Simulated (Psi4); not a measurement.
Single-point calculation, with input and output: MgHSCl

MgHSCl, SMILES [SH][Mg][Cl], computed with TPSS/cc-pVDZ, RKS (Psi4 1.11).

The geometry comes from this level: PBE0-D4/def2-TZVP.

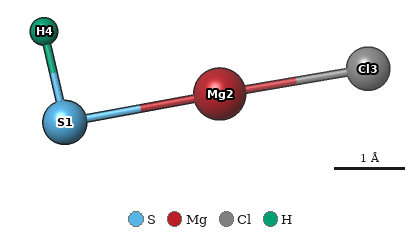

Fig. 1: The input geometry (ball-and-stick view, seen on its broad side; atoms are numbered from 1 in the order of the input). Sticks mark near contacts. Bond lengths as drawn: Cl–Mg 2.18 Å, H–S 1.35 Å and Mg–S 2.28 Å.

Input file (calc.py)
```python
import psi4

psi4.set_memory('1600 MB')
psi4.set_num_threads(1)
psi4.core.set_output_file('run.log', False)

m = psi4.geometry("""
S     -0.319800     1.572300    -0.514300
Mg    -0.241400    -0.656200    -0.055400
Cl    -0.189400    -2.791200     0.368500
H      0.806300     1.814800     0.180700
symmetry c1
""")

options = {'basis': 'cc-pVDZ', 'reference': 'rks', 'puream': True, 'scf_type': 'pk', 'dft_radial_points': 35, 'dft_spherical_points': 110}
psi4.set_options(options)

E, wfn = psi4.energy('tpss', return_wfn=True)
print('E =', round(E, 9))
```

Machine: 1 thread of Intel Xeon (Sapphire Rapids), 16 GiB of memory available, shared host.

Command:
```bash
python calc.py
```

What the program printed
```
=> Loading Basis Set <=

    Name: CC-PVDZ
    Role: ORBITAL
    Keyword: BASIS

         ---------------------------------------------------------
                                   SCF
                              RKS Reference
                        1 Threads,   1525 MiB Core
         ---------------------------------------------------------

  ==> Geometry <==

    Molecular point group: c1
    Full point group: C1

    Geometry (in Angstrom), charge = 0, multiplicity = 1:

       Center              X                  Y                   Z               Mass
    ------------   -----------------  -----------------  -----------------  -----------------
         S           -0.082399272121     2.238489843815    -0.463134141523    31.972071174400
         MG          -0.003999272121     0.009989843815    -0.004234141523    23.985041697000
         CL           0.048000727879    -2.125010156185     0.419665858477    34.968852682000
         H            1.043700727879     2.480989843815     0.231865858477     1.007825032230

  Running in c1 symmetry.

  Rotational constants: A =      9.56293  B =      0.05002  C =      0.04976 [cm^-1]
  Rotational constants: A = 286689.52355  B =   1499.53154  C =   1491.72905 [MHz]
  Nuclear repulsion =  137.084831854786188

  Charge       = 0
  Multiplicity = 1
  Electrons    = 46
  Nalpha       = 23
  Nbeta        = 23

  ==> Algorithm <==

  SCF Algorithm Type is PK.
  DIIS enabled.
  MOM disabled.
  Fractional occupation disabled.
  Guess Type is SAD.
  Energy threshold   = 1.00e-06
  Density threshold  = 1.00e-06
  Integral threshold = 1.00e-12

  ==> Primary Basis <==

  Basis Set: CC-PVDZ
    Blend: CC-PVDZ
    Number of shells: 27
    Number of basis functions: 59
    Number of Cartesian functions: 62
    Spherical Harmonics?: true
    Max angular momentum: 2

  ==> DFT Potential <==

   => LibXC <=

    Version 7.1.2

   => Composite Functional: TPSS <=

    TPSS Meta-GGA XC Functional

    Deriv               =              1
    GGA                 =           TRUE
    Meta                =           TRUE

    Exchange Hybrid     =          FALSE
    MP2 Hybrid          =          FALSE

   => Exchange Functionals <=

    1.0000   XC_MGGA_X_TPSS

   => Correlation Functionals <=

    1.0000   XC_MGGA_C_TPSS

   => LibXC Density Thresholds  <==

    XC_MGGA_C_TPSS:  1.00E-15
    XC_MGGA_X_TPSS:  1.00E-15

   => Molecular Quadrature <=

    Radial Scheme          =       TREUTLER
    Pruning Scheme         =           NONE
    Nuclear Scheme         =       TREUTLER

    Blocking Scheme        =         OCTREE
    BS radius alpha        =              1
    Pruning alpha          =              1
    Radial Points          =             35
    Spherical Points       =            110
    Total Points           =          14941
    Total Blocks           =            169
    Max Points             =            245
    Max Functions          =             59
    Weights Tolerance      =       1.00E-15

  ==> Integral Setup <==

  Using in-core PK algorithm.
   Calculation information:
      Number of atoms:                   4
      Number of AO shells:              27
      Number of primitives:            160
      Number of atomic orbitals:        62
      Number of basis functions:        59

      Integral cutoff                 1.00e-12
      Number of threads:                 1

  Performing in-core PK
  Using 3134670 doubles for integral storage.
  We computed 64638 shell quartets total.
  Whereas there are 71631 unique shell quartets.

  ==> DiskJK: Disk-Based J/K Matrices <==

    J tasked:                  Yes
    K tasked:                   No
    wK tasked:                  No
    Memory [MiB]:             1089
    Schwarz Cutoff:          1E-12

  Cached 100.0% of DFT collocation blocks in 0.053 [GiB].

  Minimum eigenvalue in the overlap matrix is 1.1650956413E-02.
  Reciprocal condition number of the overlap matrix is 2.9612186376E-03.
    Using symmetric orthogonalization.

  ==> Pre-Iterations <==

  SCF Guess: Superposition of Atomic Densities via on-the-fly atomic UHF (no occupation information).

   -------------------------
    Irrep   Nso     Nmo
   -------------------------
     A         59      59
   -------------------------
    Total      59      59
   -------------------------

  ==> Iterations <==

                        Total Energy        Delta E     RMS |[F,P]|

   @RKS iter SAD: -1058.88602864035897   -1.05889e+03   0.00000e+00
   @RKS iter   1: -1059.10022197313606   -2.14193e-01   8.06869e-03 ADIIS/DIIS
   @RKS iter   2: -1058.96746355555251    1.32758e-01   1.07466e-02 ADIIS/DIIS
   @RKS iter   3: -1059.23981493246220   -2.72351e-01   1.65783e-03 ADIIS/DIIS
   @RKS iter   4: -1059.24732415278208   -7.50922e-03   3.04623e-04 ADIIS/DIIS
   @RKS iter   5: -1059.24750698392450   -1.82831e-04   9.44229e-05 DIIS
   @RKS iter   6: -1059.24752477255333   -1.77886e-05   3.60131e-05 DIIS
   @RKS iter   7: -1059.24752821206357   -3.43951e-06   4.17595e-06 DIIS
   @RKS iter   8: -1059.24752825065639   -3.85928e-08   1.37774e-06 DIIS
   @RKS iter   9: -1059.24752825549422   -4.83783e-09   2.59395e-07 DIIS
  Energy and wave function converged.

  ==> Post-Iterations <==

   Electrons on quadrature grid:
      Ntotal   =   45.9988418705 ; deviation = -1.158e-03

    Orbital Energies [Eh]
    ---------------------

    Doubly Occupied:

       1A   -100.970586     2A    -88.361254     3A    -46.503257
       4A     -9.205711     5A     -7.727232     6A     -6.982262
       7A     -6.978862     8A     -6.978767     9A     -5.707892
      10A     -5.702858    11A     -5.699120    12A     -3.030132
      13A     -1.793902    14A     -1.792924    15A     -1.787314
      16A     -0.722322    17A     -0.653515    18A     -0.366159
      19A     -0.319835    20A     -0.274729    21A     -0.274394
      22A     -0.268611    23A     -0.228082

    Virtual:

      24A     -0.074059    25A     -0.030879    26A     -0.019065
      27A      0.009889    28A      0.063571    29A      0.109977
      30A      0.125452    31A      0.128572    32A      0.226064
      33A      0.247184    34A      0.258803    35A      0.274051
      36A      0.285335    37A      0.322088    38A      0.403381
      39A      0.508489    40A      0.524744    41A      0.542275
      42A      0.569926    43A      0.591846    44A      0.596720
      45A      0.617373    46A      0.643543    47A      0.675531
      48A      0.723438    49A      0.725937    50A      0.729245
      51A      0.777869    52A      0.867620    53A      0.881968
      54A      0.983240    55A      1.106769    56A      1.281005
      57A      1.423395    58A      1.435191    59A      2.034437

    Final Occupation by Irrep:
              A
    DOCC [    23 ]
    NA   [    23 ]
    NB   [    23 ]

  @RKS Final Energy: -1059.24752825549422

   => Energetics <=

    Nuclear Repulsion Energy =            137.0848318547861879
    One-Electron Energy =               -1739.7007145967097586
    Two-Electron Energy =                 614.3181282932288241
    DFT Exchange-Correlation Energy =     -70.9497738067994135
    Empirical Dispersion Energy =           0.0000000000000000
    VV10 Nonlocal Energy =                  0.0000000000000000
    Total Energy =                      -1059.2475282554942169

Computation Completed

Properties will be evaluated at   0.000000,   0.000000,   0.000000 [a0]

Properties computed using the SCF density matrix

 Multipole Moments:

 ------------------------------------------------------------------------------------
     Multipole            Electronic (a.u.)      Nuclear  (a.u.)        Total (a.u.)
 ------------------------------------------------------------------------------------

 L = 1.  Multiply by 2.5417464519 to convert [e a0] to [Debye]
 Dipole X            :         -0.6903162            0.9322652            0.2419490
 Dipole Y            :         -4.0241582            4.3303694            0.3062113
 Dipole Z            :          0.2824823           -0.1790903            0.1033920
 Magnitude           :                                                    0.4037258

 ------------------------------------------------------------------------------------

	total time  =          9 seconds =       0.15 minutes
```

Standard output
```
E = -1059.247528255
```

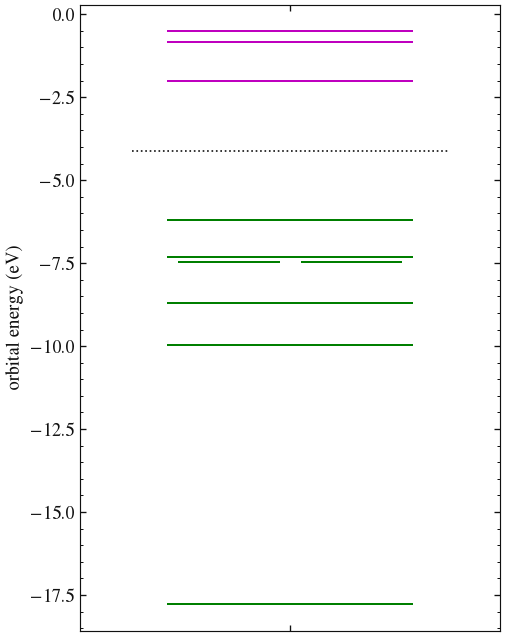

Fig. 2: Orbital energies near the frontier; the dotted line parts filled from empty levels, and levels within 0.02 eV of each other stand side by side. Highest filled −6.21 eV, lowest empty −2.02 eV, 4.19 eV apart.

Results in brief

| quantity | value |
| --- | --- |
| outcome | converged |
| total energy | −1059.247528 hartree |
| basis functions | 59 |
| HOMO | −6.21 eV |
| LUMO | −2.02 eV |
| dipole moment | 1.03 D |
| wall time | 9.9 s |
| peak memory | 0.43 GiB |
